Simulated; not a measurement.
BPNH7: several calculations on one system

## 1. Relaxation

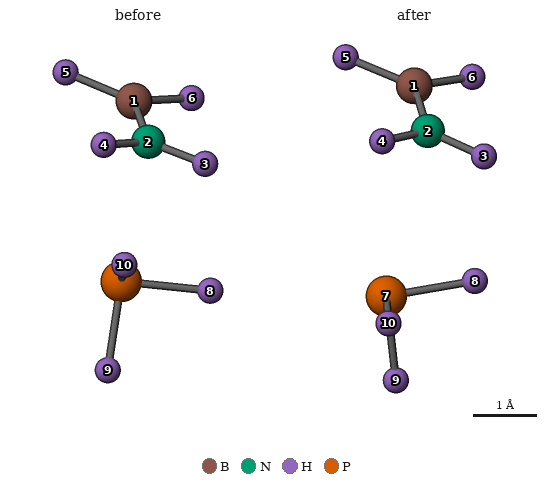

The structure of BPNH7 before (left) and after (right) a relaxation, at one scale.

The picture is a ball-and-stick view, seen from a free direction.

The run was meant to prepare an end point of a later path (reaction) calculation, from a guessed geometry; whether the relaxed structure still is that end point isn't judged here.

Level of theory: RKS revPBE-D4/6-31G*. Settings: no spin polarisation; force threshold 0.03 eV/Å; at most 50 steps.

Question: What changed between the two?

Answer: H10 moves most after the best rigid fit: 0.97 Å. Largest moves by element: H 0.97 Å, P 0.35 Å, B 0.26 Å, N 0.20 Å. Among the contacts that change: B1–N2 1.475 → 1.405 Å, P7–H10 1.426 → 1.437 Å. Bond angles that change, for instance: H9–P7–H10 96.0° → 92.6°. The energy falls by 0.259 eV in 9 accepted moves (11 points after the start). The largest force component goes from 2.3 to 0.026 eV/Å. The line search rejected the trial steps at points 6, 9 of the run, counted from 0. The run took 28 s on 1 thread of Arm Neoverse V1, on a shared host, peak memory 0.13 GiB.

Limits of the set-up: the start holds two separate molecules, 2.3 Å apart at their closest, whose relative position is a soft coordinate.

## 2. Relaxation

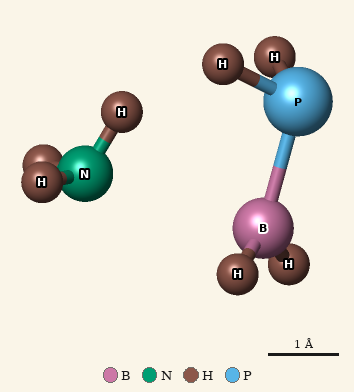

Starting structure of BPNH$_{7}$. Style: ball-and-stick. Shown at a tilt.

The run was meant to prepare an end point of a later path (reaction) calculation, from a guessed geometry; whether the relaxed structure still is that end point isn't judged here.

The calculation used RKS revPBE-D4/6-31G*.

The input:
```yaml
crystal:
  periodic: [false, false, false]
  atoms:
    - { symbol: B, position_ang: [-0.045103, 0.554014, -0.365902] }
    - { symbol: "N", position_ang: [-0.159263, -0.141781, 2.273724] }
    - { symbol: H, position_ang: [-0.814072, -0.609405, 2.912911] }
    - { symbol: H, position_ang: [0.782166, -0.212474, 2.677458] }
    - { symbol: H, position_ang: [1.098841, 0.194363, -0.454581] }
    - { symbol: H, position_ang: [-0.937177, -0.084479, -0.861088] }
    - { symbol: P, position_ang: [-0.403958, 2.371178, 0.086654] }
    - { symbol: H, position_ang: [-1.646517, 2.291806, 0.790831] }
    - { symbol: H, position_ang: [0.435505, 2.623972, 1.218677] }
    - { symbol: H, position_ang: [-0.401121, 0.871106, 2.247916] }
basis:
  gaussian: { orbitals: "6-31G*" }
hamiltonian:
  xc: revpbe
  dispersion: d4
relax:
  f_tol: 0.03
  max_steps: 50
```

Command:
```bash
dft run input.yaml --threads 1 --pin off --max-ram 2048MiB --backend cpu --events-out ev --progress --plain --runs-dir out
```

> Predict the outcome.

The atom that moves furthest after the best rigid fit is H3 (1.15 Å). By element the largest moves are H 1.15 Å, B 0.65 Å, N 0.44 Å, P 0.16 Å. Among the contacts that change: B1–N2 2.732 → 1.658 Å, B1–P7 1.907 → 1.976 Å, B1–H5 1.202 → 1.219 Å, P7–H8 1.430 → 1.447 Å. New bonds form, among them: B1–N2 (2.73 → 1.66 Å). Bond angles that change, for instance: H5–B1–P7 118.8° → 111.3°, H5–B1–H6 121.1° → 113.7°, H6–B1–P7 117.6° → 111.4°. The energy falls by 27.3 kcal/mol in 11 accepted moves (12 points after the start). Largest force component: 0.74 eV/Å at the start, 0.024 eV/Å at the end. The line search rejected the trial step at point 10 of the run, counted from 0. The forces were under the threshold at step 9 (counted from 0), but the run went on from there. Cost: 30 s on 1 thread of Arm Neoverse V1 (shared host), peak memory 0.13 GiB.

The structure at the end:

```xyz
10

B    -0.1045    0.4021    0.2669
N    -0.2176    0.0322    1.8792
H    -0.1473   -0.9813    2.0590
H     0.5283    0.4999    2.4131
H     0.9915   -0.0017   -0.0823
H    -1.0332   -0.1819   -0.2650
P    -0.2558    2.3595    0.0385
H    -1.4078    2.5897    0.8833
H     0.6695    2.7794    1.0686
H    -1.1138    0.3604    2.2653
```

After the run, drawn alike:

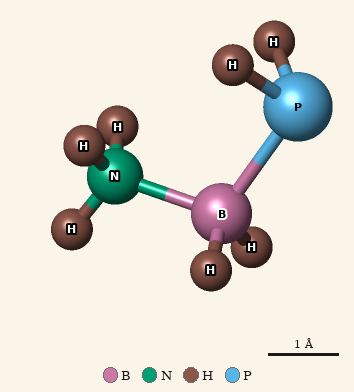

## 3. Path

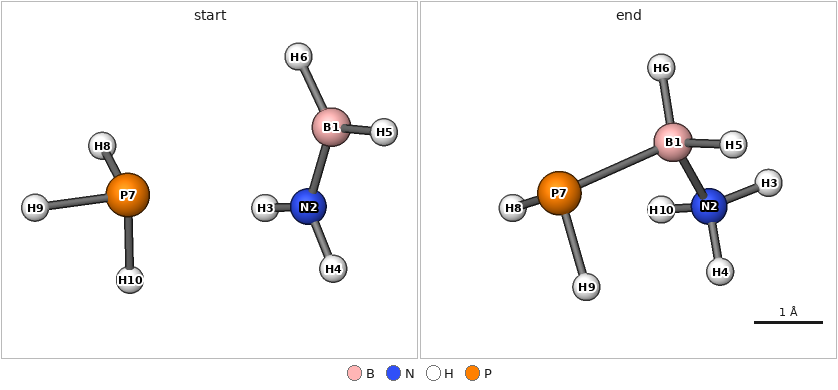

The two relaxed end points of a path for BPNH7, made up at the start of BNH₄ and PH3. The picture is a ball-and-stick view, seen at a tilt.

Method: RKS revPBE-D4/6-31G*.

Settings: 5 movable images; climbing image; force threshold 0.03 eV/Å; iteration limit 60.

Start:
```xyz
10

B     0.0997   -0.5676    0.0513
N     0.0271   -0.6692    1.4508
H    -0.8494   -0.7005    1.9695
H     0.8485   -0.7225    2.0523
H     1.1857   -0.5511   -0.4735
H    -0.9302   -0.5101   -0.5766
P    -0.2148    2.7957    1.0905
H    -1.5463    2.2625    1.0466
H    -0.6806    4.1098    1.4533
H    -0.0303    2.4113    2.4624
```

End:
```xyz
10

B    -0.1567    0.4543    0.2384
N    -0.1140   -0.0145    1.8282
H     0.0147   -1.0323    1.9379
H     0.6548    0.4561    2.3259
H     0.9212    0.1244   -0.2259
H    -1.1022   -0.1412   -0.2492
P    -0.4103    2.4123    0.1464
H    -1.4937    2.5372    1.0975
H     0.5820    2.8147    1.1195
H    -0.9865    0.2473    2.3079
```

**What barrier does the band find between them, and by what path?**

The highest point, image 4, lies 34.6 kcal/mol above the start and 37.7 kcal/mol above the end; the end is at −3.0 kcal/mol relative to the start. Breaking: P7–H10 (1.44 → 1.71 at the top → 3.11 Å). Forming: B1–P7 (3.53 → 2.23 at the top → 1.98 Å), N2–H10 (3.24 → 1.44 at the top → 1.03 Å). The band converged in 29 iterations. The largest component of the band force went from 14 to 0.024 eV/Å. The climbing image converged on the top of the path. Its vibrational analysis gives one imaginary mode (1153i cm⁻¹), as a transition state must have.

Energies of the converged images:

```
image  path (Å)  E (kcal/mol)
    0      0.00           0.0
    1      1.16           0.6
    2      2.31           0.9
    3      3.47           5.0
    4      4.62          34.6
    5      5.80          -1.0
    6      6.98          -3.0
```

The geometry at the top of the path:

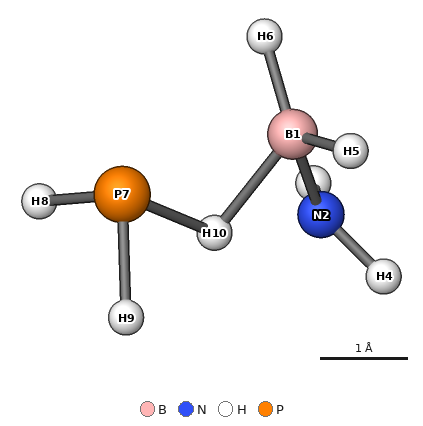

Limits of the set-up: the start holds two separate molecules, 3.2 Å apart at their closest, whose relative position is a soft coordinate.
